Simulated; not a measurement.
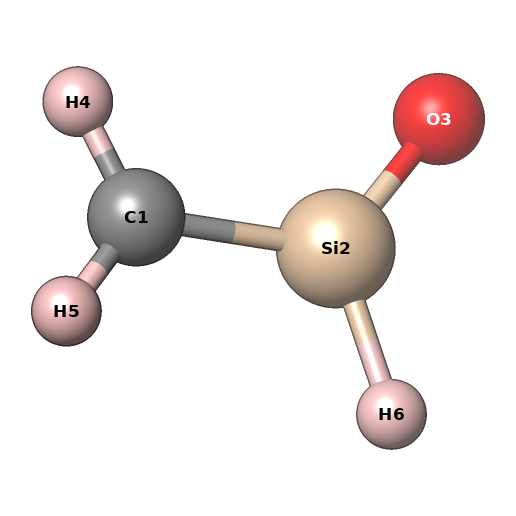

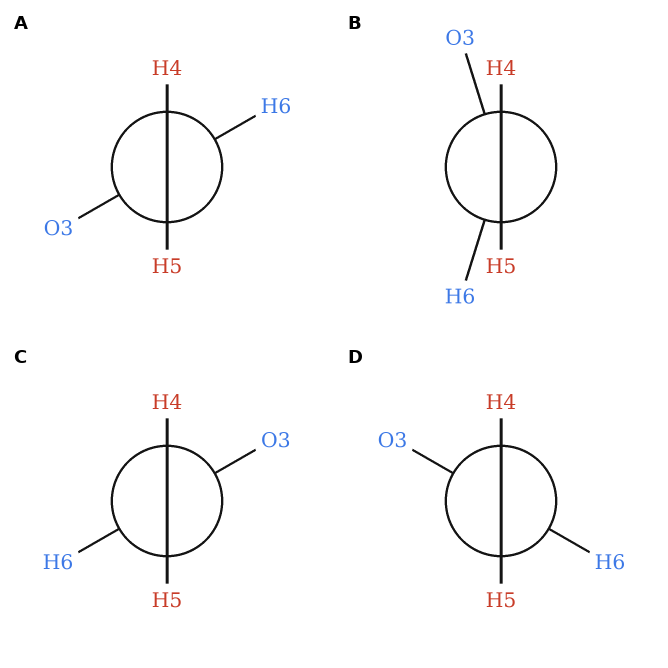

Atoms fade into the background with distance from the viewer. Bonds that would overlap in a projection are set slightly apart. State: neutral, doublet. Computed geometry: PBE-D4/def2-SVP optimisation. No frequency run is at hand to confirm it as a minimum.

Which Newman projection shows the view along C1–Si2, with C1 in front?

Answer. B. The torsion angle H4–C1–Si2–O3 is 0°, synperiplanar (eclipsed).

Timing: the run behind this (6 atoms in its input) took 15 s (wall time) on 2 threads of Arm Neoverse V1. The host was shared with other jobs. The program was a development build.
